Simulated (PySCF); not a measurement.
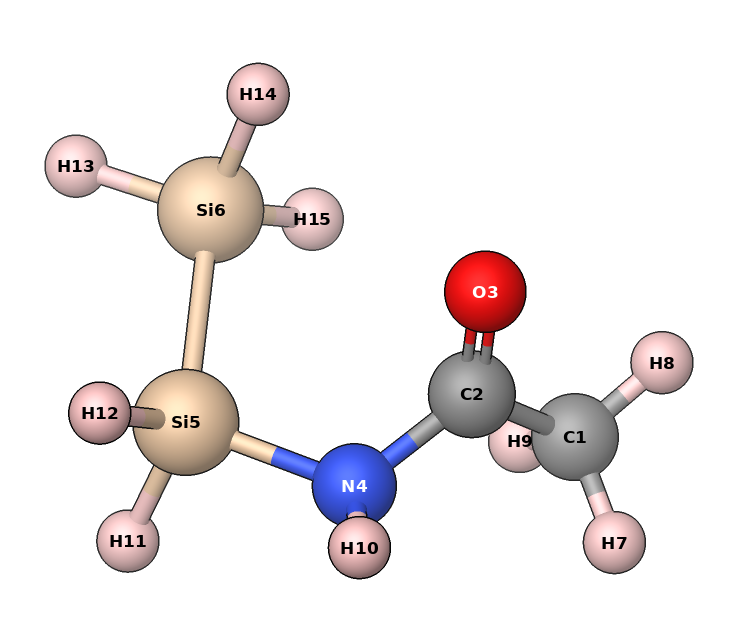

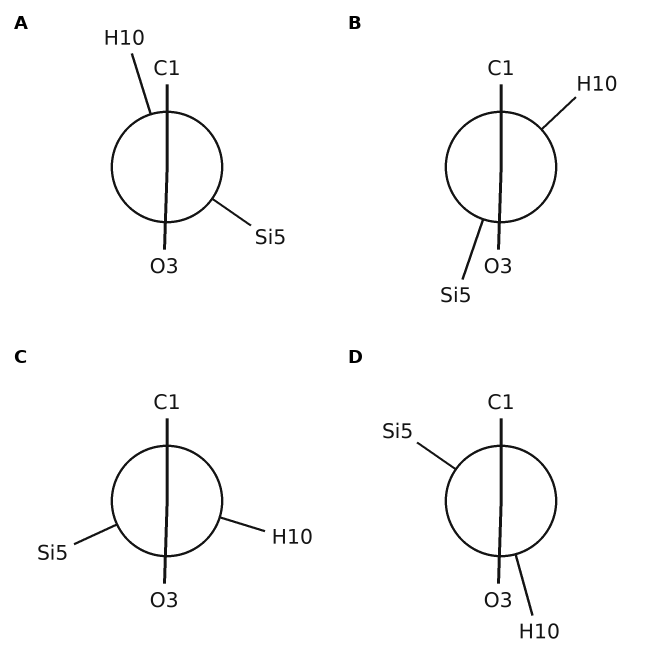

Atoms fade into the background with distance from the viewer. Bonds that would overlap in a projection are set slightly apart. Geometry: an image of a reaction path computed with GFN2-xTB, not a minimum.

### Which Newman projection shows the view along C2–N4, with C2 in front?

C. The torsion angle O3–C2–N4–Si5 is 63°, synclinal (gauche).

The PBE0/pcSseg-1 NMR shielding run behind this (15 atoms in its input) needed 32 s (wall time) on one thread of Arm Neoverse N1, with a peak memory of 0.76 GiB. The host was shared with other jobs, which can slow a run.
